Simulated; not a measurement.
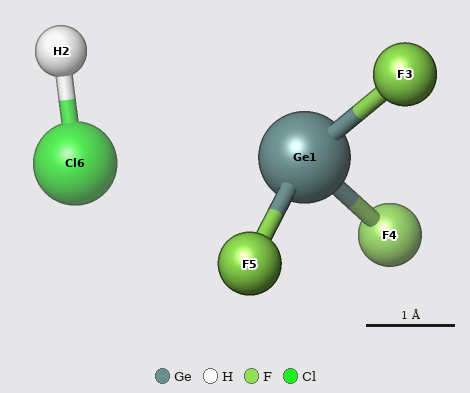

Fig. 1: The structure as given in the input (ball-and-stick view, seen at a tilt; atoms are numbered from 1 in the order of the input). Sticks mark near contacts. Bond lengths as drawn: Cl–H 1.30 Å and F–Ge 1.77 Å.

**Molecular dynamics of GeHClF3 (part 1 of 4)**

System: GeHClF3, multiplicity 2.
Method: UKS BLYP-D4/def2-SVP.

It belongs to a series of runs on one base structure; here: dynamics from the highest image of the converged band. Figures and captions count atoms from 1; the log counts them from 0 in places.

**Input file**
```yaml
crystal:
  periodic: [false, false, false]
  atoms:
    - { symbol: Ge, position_ang: [0.179415, -0.005871, -0.174059] }
    - { symbol: H, position_ang: [0.637775, 0.064317, 3.306515] }
    - { symbol: F, position_ang: [1.449354, 0.003658, -1.41008] }
    - { symbol: F, position_ang: [-0.873824, 1.353026, -0.576089] }
    - { symbol: F, position_ang: [-0.778316, -1.453582, -0.497088] }
    - { symbol: Cl, position_ang: [-0.612802, 0.03845, 2.9426] }
magnetization:
  spin_polarized: true
  initial_magnetization: 1
basis:
  gaussian: { orbitals: def2-SVP }
hamiltonian:
  xc: blyp
  dispersion: d4
md:
  timestep: 0.5
  n_steps: 200
  ensemble: nve
  temperature: 100.0
  initial_velocities: maxwell_boltzmann
  seed: 6383
```

Run on 4 threads of Intel Xeon (Sapphire Rapids), 32 GiB of memory available, shared host.

Run as:
```bash
dft run input.yaml --threads 4 --pin off --max-ram 5120MiB --backend cpu --events-out ev --progress --plain --runs-dir out
```

**Log**
```
Engine: dft, x86_64-unknown-linux-gnu
Functional definition: BLYP
  parameter beta = 0.0042
  parameter a = 0.04918
  parameter b = 0.132
  parameter c = 0.2533
  parameter d = 0.349
  exchange = b88_x(beta = beta)
  correlation = lyp_c(a = a, b = b, c = c, d = d)
1048 factors; their error is unknown
mean field evaluation 1: about -77186.7587 eV, gradient 4.5e1 eV
mean field evaluation 2: about -77148.8524 eV, gradient 1.2e2 eV
mean field evaluation 4: about -77193.0091 eV, gradient 3.2e0 eV
mean field evaluation 8: about -77192.9775 eV, gradient 9.2e-2 eV
mean field evaluation 16: about -77192.9776 eV, gradient 2.1e-5 eV
mean field -77192.97755417 eV, -2836.7896018364 hartree, gradient 2.1e-5 eV, S^2 0.751073; 0 other end points of the search recorded, 0 dependent functions left out
the calculation of the forces begins
reference -77192.97785439 eV, -2836.7896128692 hartree; 39, 38 occupied and 58, 59 virtual orbitals, 1048 factors
md step     0: t =     0.00 fs  T =   100.0 K  F+E_penalty+E_count = -77193.22612923 eV  E_kin = 0.051704 eV  conserved = -77193.17442523 eV  (29 SCF iters)
these checks for a lower state are left out or cut short: starts, cluster_reference, orbital_swaps, neighbouring_geometries, increment
1048 factors; their error is unknown
mean field -77192.97750654 eV, -2836.7896000859 hartree, gradient 1.1e-5 eV, S^2 0.751070; 0 other end points of the search recorded, 0 dependent functions left out
the calculation of the forces begins
reference -77192.97780675 eV, -2836.7896111183 hartree; 39, 38 occupied and 58, 59 virtual orbitals, 1048 factors
md step     1: t =     0.50 fs  T =    99.9 K  F+E_penalty+E_count = -77193.22605201 eV  E_kin = 0.051628 eV  conserved = -77193.17442432 eV  (27 SCF iters)
[... from here on the SCF iterations and repeated set-up lines of each step are left out, up to the last step ...]
md step     2: t =     1.00 fs  T =    99.4 K  F+E_penalty+E_count = -77193.22581788 eV  E_kin = 0.051395 eV  conserved = -77193.17442255 eV  (27 SCF iters)
md step     3: t =     1.50 fs  T =    98.7 K  F+E_penalty+E_count = -77193.22545268 eV  E_kin = 0.051032 eV  conserved = -77193.17442049 eV  (27 SCF iters)
md step     4: t =     2.00 fs  T =    97.8 K  F+E_penalty+E_count = -77193.22498784 eV  E_kin = 0.050569 eV  conserved = -77193.17441862 eV  (26 SCF iters)
md step     5: t =     2.50 fs  T =    96.8 K  F+E_penalty+E_count = -77193.22445211 eV  E_kin = 0.050035 eV  conserved = -77193.17441742 eV  (27 SCF iters)
md step     6: t =     3.00 fs  T =    95.6 K  F+E_penalty+E_count = -77193.22386406 eV  E_kin = 0.049447 eV  conserved = -77193.17441716 eV  (26 SCF iters)
md step     7: t =     3.50 fs  T =    94.4 K  F+E_penalty+E_count = -77193.22322803 eV  E_kin = 0.048810 eV  conserved = -77193.17441779 eV  (26 SCF iters)
md step     8: t =     4.00 fs  T =    93.1 K  F+E_penalty+E_count = -77193.22253477 eV  E_kin = 0.048116 eV  conserved = -77193.17441900 eV  (26 SCF iters)
md step     9: t =     4.50 fs  T =    91.6 K  F+E_penalty+E_count = -77193.22176644 eV  E_kin = 0.047346 eV  conserved = -77193.17442028 eV  (26 SCF iters)
md step    10: t =     5.00 fs  T =    89.9 K  F+E_penalty+E_count = -77193.22090448 eV  E_kin = 0.046483 eV  conserved = -77193.17442108 eV  (27 SCF iters)
md step    11: t =     5.50 fs  T =    88.0 K  F+E_penalty+E_count = -77193.21993826 eV  E_kin = 0.045517 eV  conserved = -77193.17442150 eV  (26 SCF iters)
md step    12: t =     6.00 fs  T =    86.0 K  F+E_penalty+E_count = -77193.21886934 eV  E_kin = 0.044449 eV  conserved = -77193.17442043 eV  (26 SCF iters)
md step    13: t =     6.50 fs  T =    83.7 K  F+E_penalty+E_count = -77193.21771661 eV  E_kin = 0.043298 eV  conserved = -77193.17441848 eV  (26 SCF iters)
md step    14: t =     7.00 fs  T =    81.4 K  F+E_penalty+E_count = -77193.21651236 eV  E_kin = 0.042096 eV  conserved = -77193.17441600 eV  (26 SCF iters)
md step    15: t =     7.50 fs  T =    79.1 K  F+E_penalty+E_count = -77193.21529746 eV  E_kin = 0.040884 eV  conserved = -77193.17441396 eV  (26 SCF iters)
md step    16: t =     8.00 fs  T =    76.8 K  F+E_penalty+E_count = -77193.21411167 eV  E_kin = 0.039700 eV  conserved = -77193.17441189 eV  (25 SCF iters)
md step    17: t =     8.50 fs  T =    74.6 K  F+E_penalty+E_count = -77193.21298870 eV  E_kin = 0.038578 eV  conserved = -77193.17441065 eV  (25 SCF iters)
md step    18: t =     9.00 fs  T =    72.6 K  F+E_penalty+E_count = -77193.21194840 eV  E_kin = 0.037538 eV  conserved = -77193.17441035 eV  (24 SCF iters)
md step    19: t =     9.50 fs  T =    70.8 K  F+E_penalty+E_count = -77193.21099494 eV  E_kin = 0.036584 eV  conserved = -77193.17441100 eV  (24 SCF iters)
md step    20: t =    10.00 fs  T =    69.1 K  F+E_penalty+E_count = -77193.21011800 eV  E_kin = 0.035706 eV  conserved = -77193.17441219 eV  (25 SCF iters)
md step    21: t =    10.50 fs  T =    67.5 K  F+E_penalty+E_count = -77193.20929804 eV  E_kin = 0.034885 eV  conserved = -77193.17441350 eV  (24 SCF iters)
md step    22: t =    11.00 fs  T =    66.0 K  F+E_penalty+E_count = -77193.20851352 eV  E_kin = 0.034099 eV  conserved = -77193.17441444 eV  (30 SCF iters)
md step    23: t =    11.50 fs  T =    64.5 K  F+E_penalty+E_count = -77193.20774859 eV  E_kin = 0.033334 eV  conserved = -77193.17441462 eV  (24 SCF iters)
md step    24: t =    12.00 fs  T =    63.0 K  F+E_penalty+E_count = -77193.20699915 eV  E_kin = 0.032585 eV  conserved = -77193.17441390 eV  (24 SCF iters)
md step    25: t =    12.50 fs  T =    61.6 K  F+E_penalty+E_count = -77193.20627537 eV  E_kin = 0.031863 eV  conserved = -77193.17441238 eV  (24 SCF iters)
md step    26: t =    13.00 fs  T =    60.3 K  F+E_penalty+E_count = -77193.20560008 eV  E_kin = 0.031190 eV  conserved = -77193.17441047 eV  (24 SCF iters)
md step    27: t =    13.50 fs  T =    59.2 K  F+E_penalty+E_count = -77193.20500279 eV  E_kin = 0.030594 eV  conserved = -77193.17440862 eV  (25 SCF iters)
md step    28: t =    14.00 fs  T =    58.2 K  F+E_penalty+E_count = -77193.20451178 eV  E_kin = 0.030104 eV  conserved = -77193.17440741 eV  (25 SCF iters)
md step    29: t =    14.50 fs  T =    57.5 K  F+E_penalty+E_count = -77193.20414559 eV  E_kin = 0.029738 eV  conserved = -77193.17440721 eV  (24 SCF iters)
md step    30: t =    15.00 fs  T =    57.1 K  F+E_penalty+E_count = -77193.20390721 eV  E_kin = 0.029499 eV  conserved = -77193.17440812 eV  (24 SCF iters)
md step    31: t =    15.50 fs  T =    56.8 K  F+E_penalty+E_count = -77193.20378249 eV  E_kin = 0.029373 eV  conserved = -77193.17440993 eV  (24 SCF iters)
md step    32: t =    16.00 fs  T =    56.7 K  F+E_penalty+E_count = -77193.20374329 eV  E_kin = 0.029331 eV  conserved = -77193.17441221 eV  (25 SCF iters)
md step    33: t =    16.50 fs  T =    56.7 K  F+E_penalty+E_count = -77193.20375450 eV  E_kin = 0.029340 eV  conserved = -77193.17441442 eV  (24 SCF iters)
md step    34: t =    17.00 fs  T =    56.8 K  F+E_penalty+E_count = -77193.20378257 eV  E_kin = 0.029367 eV  conserved = -77193.17441600 eV  (27 SCF iters)
md step    35: t =    17.50 fs  T =    56.8 K  F+E_penalty+E_count = -77193.20380342 eV  E_kin = 0.029387 eV  conserved = -77193.17441669 eV  (26 SCF iters)
md step    36: t =    18.00 fs  T =    56.8 K  F+E_penalty+E_count = -77193.20380698 eV  E_kin = 0.029391 eV  conserved = -77193.17441645 eV  (27 SCF iters)
md step    37: t =    18.50 fs  T =    56.8 K  F+E_penalty+E_count = -77193.20379767 eV  E_kin = 0.029382 eV  conserved = -77193.17441552 eV  (27 SCF iters)
md step    38: t =    19.00 fs  T =    56.8 K  F+E_penalty+E_count = -77193.20379025 eV  E_kin = 0.029376 eV  conserved = -77193.17441384 eV  (27 SCF iters)
md step    39: t =    19.50 fs  T =    56.8 K  F+E_penalty+E_count = -77193.20380503 eV  E_kin = 0.029392 eV  conserved = -77193.17441285 eV  (27 SCF iters)
md step    40: t =    20.00 fs  T =    56.9 K  F+E_penalty+E_count = -77193.20385692 eV  E_kin = 0.029445 eV  conserved = -77193.17441202 eV  (27 SCF iters)
md step    41: t =    20.50 fs  T =    57.1 K  F+E_penalty+E_count = -77193.20395262 eV  E_kin = 0.029540 eV  conserved = -77193.17441253 eV  (27 SCF iters)
md step    42: t =    21.00 fs  T =    57.4 K  F+E_penalty+E_count = -77193.20408338 eV  E_kin = 0.029669 eV  conserved = -77193.17441393 eV  (26 SCF iters)
md step    43: t =    21.50 fs  T =    57.7 K  F+E_penalty+E_count = -77193.20422685 eV  E_kin = 0.029811 eV  conserved = -77193.17441598 eV  (25 SCF iters)
md step    44: t =    22.00 fs  T =    57.9 K  F+E_penalty+E_count = -77193.20435024 eV  E_kin = 0.029932 eV  conserved = -77193.17441826 eV  (25 SCF iters)
md step    45: t =    22.50 fs  T =    58.0 K  F+E_penalty+E_count = -77193.20441704 eV  E_kin = 0.029997 eV  conserved = -77193.17442027 eV  (26 SCF iters)
md step    46: t =    23.00 fs  T =    58.0 K  F+E_penalty+E_count = -77193.20439488 eV  E_kin = 0.029973 eV  conserved = -77193.17442155 eV  (29 SCF iters)
md step    47: t =    23.50 fs  T =    57.7 K  F+E_penalty+E_count = -77193.20426286 eV  E_kin = 0.029841 eV  conserved = -77193.17442182 eV  (25 SCF iters)
md step    48: t =    24.00 fs  T =    57.2 K  F+E_penalty+E_count = -77193.20401600 eV  E_kin = 0.029595 eV  conserved = -77193.17442104 eV  (26 SCF iters)
md step    49: t =    24.50 fs  T =    56.6 K  F+E_penalty+E_count = -77193.20366574 eV  E_kin = 0.029246 eV  conserved = -77193.17441947 eV  (26 SCF iters)
md step    50: t =    25.00 fs  T =    55.7 K  F+E_penalty+E_count = -77193.20323600 eV  E_kin = 0.028818 eV  conserved = -77193.17441757 eV  (26 SCF iters)
md step    51: t =    25.50 fs  T =    54.8 K  F+E_penalty+E_count = -77193.20275598 eV  E_kin = 0.028340 eV  conserved = -77193.17441590 eV  (26 SCF iters)
md step    52: t =    26.00 fs  T =    53.8 K  F+E_penalty+E_count = -77193.20225146 eV  E_kin = 0.027837 eV  conserved = -77193.17441493 eV  (26 SCF iters)
md step    53: t =    26.50 fs  T =    52.8 K  F+E_penalty+E_count = -77193.20173749 eV  E_kin = 0.027323 eV  conserved = -77193.17441492 eV  (26 SCF iters)
md step    54: t =    27.00 fs  T =    51.8 K  F+E_penalty+E_count = -77193.20121447 eV  E_kin = 0.026799 eV  conserved = -77193.17441585 eV  (26 SCF iters)
md step    55: t =    27.50 fs  T =    50.8 K  F+E_penalty+E_count = -77193.20066885 eV  E_kin = 0.026252 eV  conserved = -77193.17441734 eV  (26 SCF iters)
md step    56: t =    28.00 fs  T =    49.6 K  F+E_penalty+E_count = -77193.20007835 eV  E_kin = 0.025660 eV  conserved = -77193.17441883 eV  (26 SCF iters)
md step    57: t =    28.50 fs  T =    48.4 K  F+E_penalty+E_count = -77193.19942018 eV  E_kin = 0.025000 eV  conserved = -77193.17441989 eV  (25 SCF iters)
md step    58: t =    29.00 fs  T =    46.9 K  F+E_penalty+E_count = -77193.19867891 eV  E_kin = 0.024259 eV  conserved = -77193.17442003 eV  (26 SCF iters)
md step    59: t =    29.50 fs  T =    45.3 K  F+E_penalty+E_count = -77193.19785306 eV  E_kin = 0.023434 eV  conserved = -77193.17441914 eV  (26 SCF iters)
md step    60: t =    30.00 fs  T =    43.6 K  F+E_penalty+E_count = -77193.19695724 eV  E_kin = 0.022540 eV  conserved = -77193.17441735 eV  (26 SCF iters)
md step    61: t =    30.50 fs  T =    41.8 K  F+E_penalty+E_count = -77193.19602012 eV  E_kin = 0.021605 eV  conserved = -77193.17441509 eV  (23 SCF iters)
md step    62: t =    31.00 fs  T =    40.0 K  F+E_penalty+E_count = -77193.19507880 eV  E_kin = 0.020666 eV  conserved = -77193.17441285 eV  (23 SCF iters)
md step    63: t =    31.50 fs  T =    38.2 K  F+E_penalty+E_count = -77193.19417112 eV  E_kin = 0.019760 eV  conserved = -77193.17441103 eV  (23 SCF iters)
md step    64: t =    32.00 fs  T =    36.6 K  F+E_penalty+E_count = -77193.19332794 eV  E_kin = 0.018918 eV  conserved = -77193.17440999 eV  (23 SCF iters)
md step    65: t =    32.50 fs  T =    35.1 K  F+E_penalty+E_count = -77193.19256744 eV  E_kin = 0.018158 eV  conserved = -77193.17440988 eV  (23 SCF iters)
md step    66: t =    33.00 fs  T =    33.8 K  F+E_penalty+E_count = -77193.19189283 eV  E_kin = 0.017482 eV  conserved = -77193.17441060 eV  (23 SCF iters)
md step    67: t =    33.50 fs  T =    32.7 K  F+E_penalty+E_count = -77193.19129384 eV  E_kin = 0.016882 eV  conserved = -77193.17441185 eV  (23 SCF iters)
md step    68: t =    34.00 fs  T =    31.6 K  F+E_penalty+E_count = -77193.19075181 eV  E_kin = 0.016339 eV  conserved = -77193.17441316 eV  (23 SCF iters)
md step    69: t =    34.50 fs  T =    30.6 K  F+E_penalty+E_count = -77193.19024698 eV  E_kin = 0.015833 eV  conserved = -77193.17441405 eV  (23 SCF iters)
md step    70: t =    35.00 fs  T =    29.7 K  F+E_penalty+E_count = -77193.18976600 eV  E_kin = 0.015352 eV  conserved = -77193.17441416 eV  (31 SCF iters)
md step    71: t =    35.50 fs  T =    28.8 K  F+E_penalty+E_count = -77193.18930785 eV  E_kin = 0.014895 eV  conserved = -77193.17441333 eV  (23 SCF iters)
md step    72: t =    36.00 fs  T =    28.0 K  F+E_penalty+E_count = -77193.18888620 eV  E_kin = 0.014475 eV  conserved = -77193.17441169 eV  (23 SCF iters)
md step    73: t =    36.50 fs  T =    27.3 K  F+E_penalty+E_count = -77193.18852749 eV  E_kin = 0.014118 eV  conserved = -77193.17440960 eV  (23 SCF iters)
md step    74: t =    37.00 fs  T =    26.8 K  F+E_penalty+E_count = -77193.18826502 eV  E_kin = 0.013857 eV  conserved = -77193.17440761 eV  (23 SCF iters)
md step    75: t =    37.50 fs  T =    26.5 K  F+E_penalty+E_count = -77193.18813071 eV  E_kin = 0.013724 eV  conserved = -77193.17440625 eV  (23 SCF iters)
md step    76: t =    38.00 fs  T =    26.6 K  F+E_penalty+E_count = -77193.18814672 eV  E_kin = 0.013741 eV  conserved = -77193.17440583 eV  (23 SCF iters)
md step    77: t =    38.50 fs  T =    26.9 K  F+E_penalty+E_count = -77193.18831986 eV  E_kin = 0.013913 eV  conserved = -77193.17440658 eV  (22 SCF iters)
md step    78: t =    39.00 fs  T =    27.5 K  F+E_penalty+E_count = -77193.18863973 eV  E_kin = 0.014231 eV  conserved = -77193.17440824 eV  (22 SCF iters)
md step    79: t =    39.50 fs  T =    28.4 K  F+E_penalty+E_count = -77193.18908222 eV  E_kin = 0.014672 eV  conserved = -77193.17441029 eV  (25 SCF iters)
md step    80: t =    40.00 fs  T =    29.4 K  F+E_penalty+E_count = -77193.18961636 eV  E_kin = 0.015204 eV  conserved = -77193.17441225 eV  (23 SCF iters)
md step    81: t =    40.50 fs  T =    30.6 K  F+E_penalty+E_count = -77193.19021302 eV  E_kin = 0.015799 eV  conserved = -77193.17441368 eV  (23 SCF iters)
md step    82: t =    41.00 fs  T =    31.8 K  F+E_penalty+E_count = -77193.19085244 eV  E_kin = 0.016438 eV  conserved = -77193.17441416 eV  (26 SCF iters)
md step    83: t =    41.50 fs  T =    33.1 K  F+E_penalty+E_count = -77193.19152881 eV  E_kin = 0.017115 eV  conserved = -77193.17441367 eV  (25 SCF iters)
md step    84: t =    42.00 fs  T =    34.5 K  F+E_penalty+E_count = -77193.19225051 eV  E_kin = 0.017838 eV  conserved = -77193.17441252 eV  (25 SCF iters)
md step    85: t =    42.50 fs  T =    36.0 K  F+E_penalty+E_count = -77193.19303624 eV  E_kin = 0.018625 eV  conserved = -77193.17441114 eV  (26 SCF iters)
md step    86: t =    43.00 fs  T =    37.7 K  F+E_penalty+E_count = -77193.19390824 eV  E_kin = 0.019498 eV  conserved = -77193.17441002 eV  (26 SCF iters)
md step    87: t =    43.50 fs  T =    39.6 K  F+E_penalty+E_count = -77193.19488449 eV  E_kin = 0.020475 eV  conserved = -77193.17440966 eV  (23 SCF iters)
md step    88: t =    44.00 fs  T =    41.7 K  F+E_penalty+E_count = -77193.19597199 eV  E_kin = 0.021562 eV  conserved = -77193.17441031 eV  (23 SCF iters)
md step    89: t =    44.50 fs  T =    44.0 K  F+E_penalty+E_count = -77193.19716280 eV  E_kin = 0.022751 eV  conserved = -77193.17441191 eV  (23 SCF iters)
md step    90: t =    45.00 fs  T =    46.5 K  F+E_penalty+E_count = -77193.19843383 eV  E_kin = 0.024020 eV  conserved = -77193.17441416 eV  (26 SCF iters)
md step    91: t =    45.50 fs  T =    49.0 K  F+E_penalty+E_count = -77193.19975049 eV  E_kin = 0.025334 eV  conserved = -77193.17441661 eV  (27 SCF iters)
md step    92: t =    46.00 fs  T =    51.6 K  F+E_penalty+E_count = -77193.20107330 eV  E_kin = 0.026654 eV  conserved = -77193.17441887 eV  (27 SCF iters)
md step    93: t =    46.50 fs  T =    54.0 K  F+E_penalty+E_count = -77193.20236574 eV  E_kin = 0.027945 eV  conserved = -77193.17442048 eV  (28 SCF iters)
md step    94: t =    47.00 fs  T =    56.4 K  F+E_penalty+E_count = -77193.20360153 eV  E_kin = 0.029180 eV  conserved = -77193.17442114 eV  (27 SCF iters)
md step    95: t =    47.50 fs  T =    58.7 K  F+E_penalty+E_count = -77193.20476908 eV  E_kin = 0.030348 eV  conserved = -77193.17442084 eV  (27 SCF iters)
md step    96: t =    48.00 fs  T =    60.8 K  F+E_penalty+E_count = -77193.20587207 eV  E_kin = 0.031452 eV  conserved = -77193.17441981 eV  (30 SCF iters)
md step    97: t =    48.50 fs  T =    62.9 K  F+E_penalty+E_count = -77193.20692561 eV  E_kin = 0.032507 eV  conserved = -77193.17441851 eV  (28 SCF iters)
md step    98: t =    49.00 fs  T =    64.9 K  F+E_penalty+E_count = -77193.20794915 eV  E_kin = 0.033532 eV  conserved = -77193.17441748 eV  (28 SCF iters)
md step    99: t =    49.50 fs  T =    66.8 K  F+E_penalty+E_count = -77193.20895805 eV  E_kin = 0.034541 eV  conserved = -77193.17441714 eV  (27 SCF iters)
md step   100: t =    50.00 fs  T =    68.7 K  F+E_penalty+E_count = -77193.20995660 eV  E_kin = 0.035539 eV  conserved = -77193.17441776 eV  (27 SCF iters)
md step   101: t =    50.50 fs  T =    70.6 K  F+E_penalty+E_count = -77193.21093430 eV  E_kin = 0.036515 eV  conserved = -77193.17441934 eV  (27 SCF iters)
md step   102: t =    51.00 fs  T =    72.4 K  F+E_penalty+E_count = -77193.21186681 eV  E_kin = 0.037445 eV  conserved = -77193.17442146 eV  (27 SCF iters)
md step   103: t =    51.50 fs  T =    74.1 K  F+E_penalty+E_count = -77193.21272154 eV  E_kin = 0.038298 eV  conserved = -77193.17442361 eV  (27 SCF iters)
md step   104: t =    52.00 fs  T =    75.5 K  F+E_penalty+E_count = -77193.21346583 eV  E_kin = 0.039041 eV  conserved = -77193.17442524 eV  (27 SCF iters)
md step   105: t =    52.50 fs  T =    76.7 K  F+E_penalty+E_count = -77193.21407531 eV  E_kin = 0.039649 eV  conserved = -77193.17442597 eV  (27 SCF iters)
md step   106: t =    53.00 fs  T =    77.6 K  F+E_penalty+E_count = -77193.21454015 eV  E_kin = 0.040115 eV  conserved = -77193.17442560 eV  (27 SCF iters)
```

The BLYP-D4/def2-SVP dynamics run behind this (6 atoms in its input) took 2.6 min (wall time) on 4 threads of Intel Xeon Platinum 8488C (Sapphire Rapids). The machine was shared with other jobs. The program was a development build.
